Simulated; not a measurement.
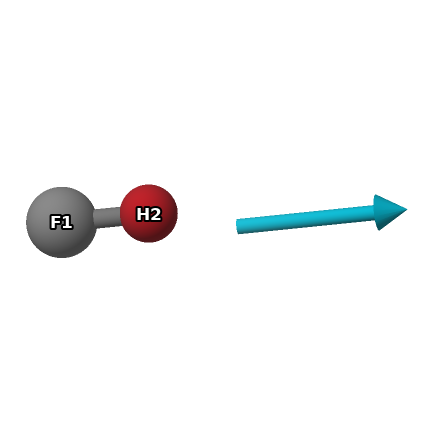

The arrow beside the molecule shows the direction of the dipole moment, from the negative to the positive end (its length means nothing). The computed structure is the end point of a PBE0-D4/def2-TZVP optimisation. No frequency run is at hand to confirm it as a minimum. Properties computed with RKS PBE0-D4/def2-TZVP.

Estimate the dipole moment.

Answer. 1.93 D; it points from the side of F1 to the side of H2 (the outermost atoms at the two ends).

Time and hardware: the PBE0-D4/def2-TZVP relaxation behind this (2 atoms in its input) took 0.6 s (wall time) on 2 threads of Arm Neoverse V1. The host was shared, so the time is rough. The program was a development build.
